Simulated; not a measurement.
# CH₆OSi···H₂: what the fields show

Input

```
crystal:
  periodic: [false, false, false]
  atoms:
    - { symbol: Si, position_ang: [-0.131852, 0.189595, 0.216338] }
    - { symbol: O, position_ang: [0.040745, 0.079619, 1.871606] }
    - { symbol: C, position_ang: [-1.086978, -0.233414, 2.651553] }
    - { symbol: H, position_ang: [-1.572005, -1.172654, 2.311548] }
    - { symbol: H, position_ang: [-0.7648, -0.373363, 3.697923] }
    - { symbol: H, position_ang: [-1.842769, 0.578502, 2.627738] }
    - { symbol: H, position_ang: [1.238247, 0.317431, -0.356741] }
    - { symbol: H, position_ang: [-0.961115, 1.394852, -0.12531] }
    - { symbol: H, position_ang: [-0.839972, -1.017222, -0.328358] }
    - { symbol: H, position_ang: [1.138693, -2.106406, 0.701171] }
    - { symbol: H, position_ang: [1.106806, -1.788942, 1.348932] }
basis:
  gaussian: { orbitals: def2-mTZVP }
hamiltonian:
  xc: lda
relax:
  f_tol: 0.03
  max_steps: 50
output:
  orbitals: {}
```

Command:

```sh
dft run input.yaml --threads 2 --pin off --max-ram 3072MiB --backend cpu --events-out ev --progress --plain --runs-dir out
```

The fields are those of the run's last geometry, not of the input's.

All numbers below come from an electronic-structure code, RKS LDA/def2-mTZVP.

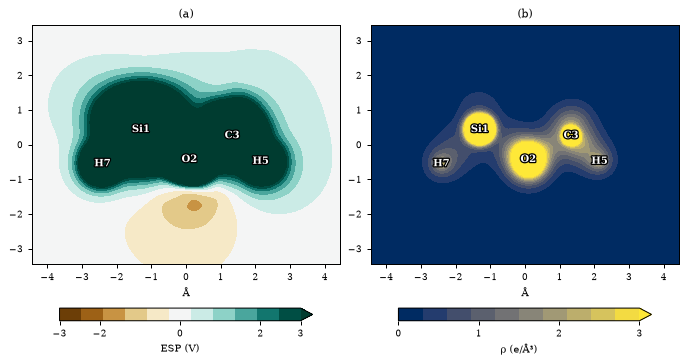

Figure 1. (a) molecular electrostatic potential; (b) total electron density on the plane of atoms O2, C3 and H5.

### Interpret the plot.

The plane passes through Si, O, C and H nuclei.
C–O (1.41 Å): ρ at the midpoint is about 2 e/Å³, with its minimum of 1.7 e/Å³ about 0.5 Å from C.
Si–O (1.66 Å): the density is about 1.2 e/Å³ at the midpoint.
C–H (1.10 Å): the density is about 2 e/Å³ at the midpoint.
Si–H (1.49 Å): ρ at the midpoint is about 0.8 e/Å³.
Outside the dense part of the complex the potential is most negative (−1.5 V) near O2.

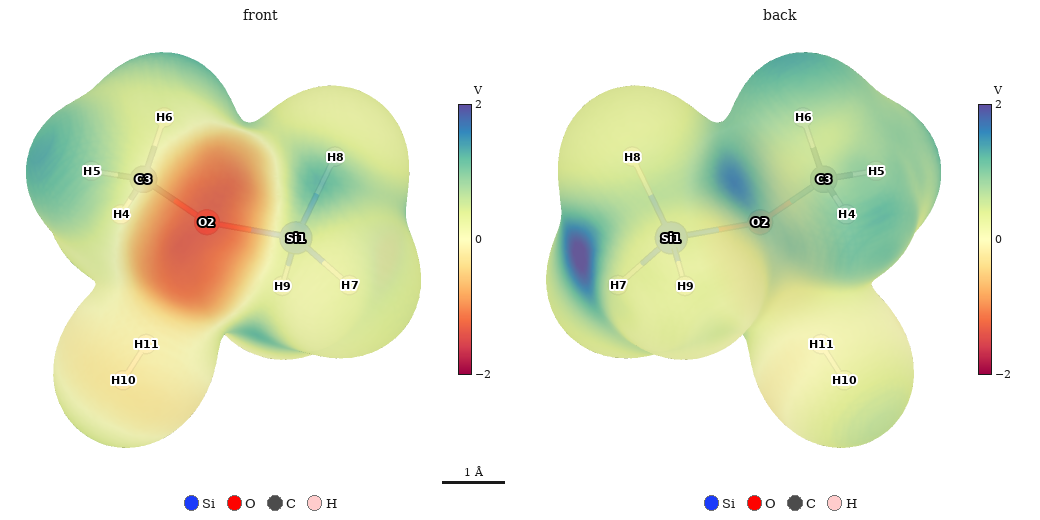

Figure 2. The molecular electrostatic potential painted on the density surface at 0.004 e/bohr³, seen from the front and from behind; red is negative and blue positive.

### Which sites attract a positive test charge, and which a negative one?

A positive charge is drawn to the negative regions and a negative charge to the positive ones. The most negative region (about −1.3 V) lies over O2, the most positive (about +1.9 V) over Si1. O2 is a likely acceptor of a hydrogen bond.

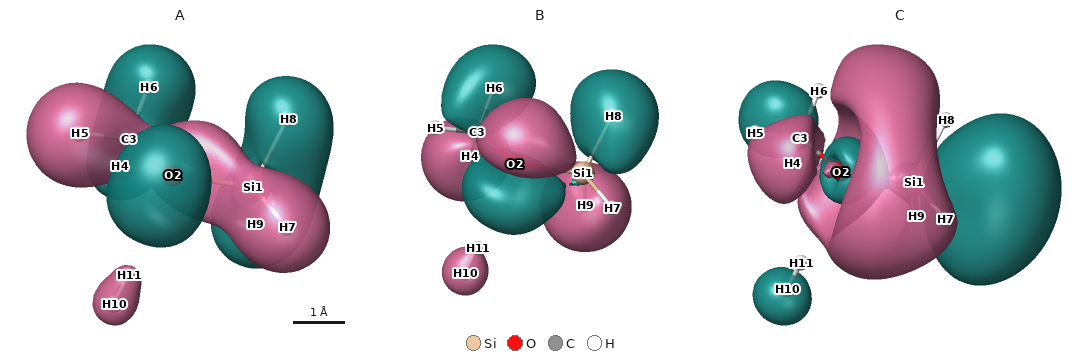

Figure 3. Three frontier orbitals at ±0.06 Å⁻³ᐟ² (teal and pink are the two phases), in no order.

### Order the three orbitals by energy and name them.

A is the HOMO−1 (−7.58 eV). By Hirshfeld shares it lies mainly on O2 (about 50 %), C3 (about 15 %), Si1 (about 15 %) and H5 (about 5 %). B is the HOMO (−6.82 eV). Its weight (Hirshfeld) is mainly on O2 (about 50 %), C3 (about 10 %), H9 (about 5 %), H8 (about 5 %) and H4 (about 5 %). C is the LUMO (−0.84 eV). It lies mainly on Si1 (about 55 %), O2 (about 10 %), C3 (about 5 %), H7 (about 5 %), H8 (about 5 %) and H9 (about 5 %).

### What is the HOMO–LUMO gap?

5.98 eV between the orbital energies.

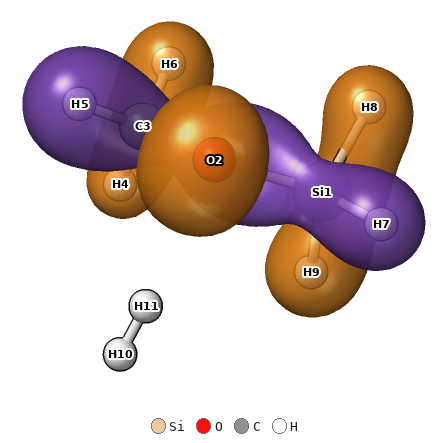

Figure 4. The HOMO−1 at ±0.1 Å⁻³ᐟ² (orange and purple are the two phases), seen at a tilt.

### Where does this orbital lie, and at what energy?

Its weight (Hirshfeld) is mainly on O2 (about 50 %), C3 (about 15 %), Si1 (about 15 %) and H5 (about 5 %). Its energy is −7.58 eV.

Run time: the LDA/def2-mTZVP relaxation behind this (11 atoms in its input) took 12 s of wall time on 2 threads of Arm Neoverse V2, with a peak memory of 0.16 GiB. The host was shared, and the program was a development build.
